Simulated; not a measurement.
**ReS: magnetic states**

The task, for ReS: relax the cell, then find which magnetic order is lowest.

Method: DFT PBE, scalar-relativistic, plane waves, PAW for the base; runs at other levels say so in their headings and inputs.

3 further runs of the same task are left out: 1 for a known fault of the program, 2 that didn't finish.

## (1) Starting point

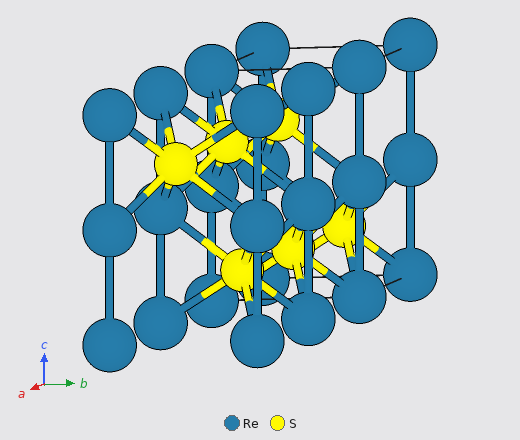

The starting structure, seen slightly off an axis (rhenium blue, sulfur yellow). 3×1×1 cells are drawn. Atoms on the faces are drawn again on the opposite ones.

As a file:

```cif
data_structure
_symmetry_space_group_name_H-M 'P6_3/mmc'
_symmetry_Int_Tables_number 194
_cell_length_a 3.3717
_cell_length_b 3.3717
_cell_length_c 5.2261
_cell_angle_alpha 90.000
_cell_angle_beta 90.000
_cell_angle_gamma 120.000
_cell_volume 51.45
loop_
_atom_site_label
_atom_site_type_symbol
_atom_site_symmetry_multiplicity
_atom_site_Wyckoff_symbol
_atom_site_fract_x
_atom_site_fract_y
_atom_site_fract_z
_atom_site_occupancy
Re1 Re 2 a 0.00000 0.00000 0.00000 1
S1 S 2 c 0.33333 0.66667 0.25000 1
```

The structure is invented: a known structure type filled with these elements, not a reported compound.

## (2) Quick check of gap, pressure and forces

input.yaml reads:

```yaml
crystal:
  lattice:
    - [3.3716900363, 0.0, 0.0]
    - [-1.6858450182, 2.9199692251, 0.0]
    - [0.0, 0.0, 5.2261195563]
  atoms:
    - { symbol: Re, position: [0.0, 0.0, 0.0], spin: 2.0 }
    - { symbol: Re, position: [0.0, 0.0, 0.5], spin: 2.0 }
    - { symbol: S, position: [0.3333333333, 0.6666666667, 0.25] }
    - { symbol: S, position: [0.6666666667, 0.3333333333, 0.75] }
basis:
  ecutwfc: 420
kpoints:
  mp_grid: { grid: [6, 6, 4] }
hamiltonian:
  xc: pbe
scf:
  occupations: { method: gaussian, width: 0.1 }
  lower_state_search: "off"
output:
  forces: true
  stress: true
  eigenvalues: true
  populations: true
magnetization:
  spin_polarized: true
```

Run with:

```console
> dft run input.yaml --threads 1 --pin off --max-ram 2560MiB --backend cpu --events-out ev --progress --plain --runs-dir out
```

Log (excerpt; [...] marks lines left out):

```text
[...]
SCF converged after 15 iterations
Magnetization: -0.0000 μB (21.0000 up, 21.0000 down)
Absolute magnetization: 0.0000 μB (∫|ρ↑−ρ↓|, with the PAW one-centre terms)
Spin contamination: 0.0000 ħ² per cell (⟨S²⟩ above its minimum at these occupations)
Per-site moments (μB) at R_I (Å): [(-3.1641013312409442e-6, 0.9670861336767133), (-3.1641013312532046e-6, 0.9670861336767133), (2.429089017868415e-7, 0.9670861336767133), (2.429089016747276e-7, 0.9670861336767133)]
Free energy (F): -23537.480992 eV
[...]
E sigma→0 (E₀):  -23537.471578 eV
Entropy (-TS):   -0.018828 eV (-4.707 meV/atom)
Fermi energy:    21.297649 eV
[...]
--- Forces (eV/Å), atoms counted from 1 ---
  atom   1  Re     0.00000000    -0.00000000    -0.00000000
  atom   2  Re     0.00000000     0.00000000     0.00000000
  atom   3  S      0.00000000    -0.00000000     0.00000000
  atom   4  S     -0.00000000     0.00000000    -0.00000000
[...]
--- Stress (GPa, compression-positive) ---
       42.330251       0.000000      -0.000000
        0.000000      42.330251      -0.000000
       -0.000000      -0.000000      51.148943
  P = ⅓ Tr σ = 45.2698 GPa (452.698 kbar)
--- Band table (eV; the first three rows and the last of 42) ---
[...]
--- Löwdin populations: 4 sites ---
  site symbol       q [e]    m [muB]
     0     Re     14.9165    -0.0000
     1     Re     14.9165    -0.0000
     2      S      5.8063     0.0000
     3      S      5.8063     0.0000
  spilling = 0.013199 (of n_electrons = 42.000000)
```

It took 3.2 s on 1 thread of Intel Xeon 6975P-C (Granite Rapids), shared host; peak memory 0.38 GiB.

Site by site:

| atom | Löwdin electrons |
| --- | --- |
| Re1 | 14.92 |
| Re2 | 14.92 |
| S3 | 5.81 |
| S4 | 5.81 |

The Löwdin counts miss 0.55 of the 42 electrons, which the atomic orbitals do not span, so they are no charges.

From the probe: pressure 45.3 GPa, largest force 0.00 eV/Å, gap on this mesh none (metal). With stress or forces this large, a rough relaxation on a coarse mesh goes ahead of the careful one.

(Part 1 of 4 ends here.)
